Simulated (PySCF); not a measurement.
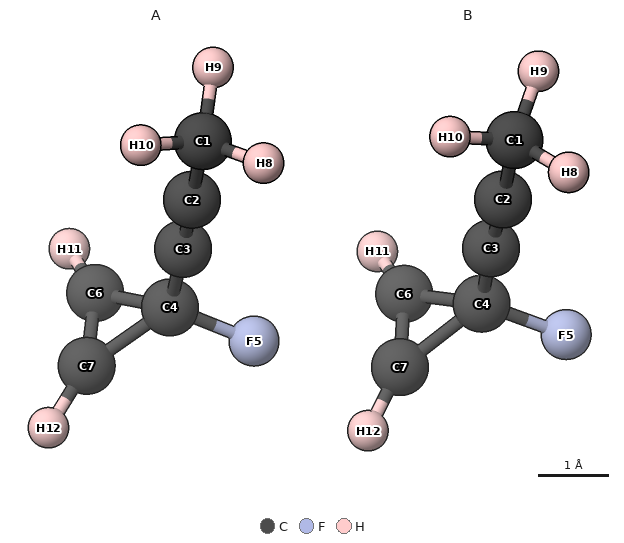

Two geometries of C$_{6}$H$_{5}$F, drawn at one scale. One is the start of a relaxation, the other its converged end. Style: ball-and-stick. Shown from a free direction.

These are results of PBE0-D3(BJ)/def2-SVP geometry optimisation, gas phase (PySCF 2.14.0, density-fitted response routines), not measurements. 

Q: Which geometry has the lower energy?

A: Structure A is the relaxed one. The start comes from GFN2-xTB. Its atoms were then displaced at random by about 0.01 Å. Over 7 geometry steps the energy falls by 4.90 kcal/mol. The atom that moves furthest after the best rigid fit is H9 (0.20 Å). By element the largest moves are H 0.20 Å, F 0.10 Å, C 0.07 Å. Some distances before and after: C3–C4 1.377 → 1.449 Å, C4–C6 1.514 → 1.474 Å, C1–H10 1.063 → 1.101 Å, C7–H12 1.057 → 1.088 Å. Among the angles between lasting bonds that change: H9–C1–H10 112.0° → 107.8°, F5–C4–C6 114.1° → 117.4°, C3–C4–F5 114.0° → 111.0°.

Time and hardware: the PBE0-D3(BJ)/def2-SVP geometry optimisation behind this (12 atoms in its input) took 46 s (wall time) on one thread of Arm Neoverse V1, with a peak memory of 0.49 GiB. The host was shared with other jobs.
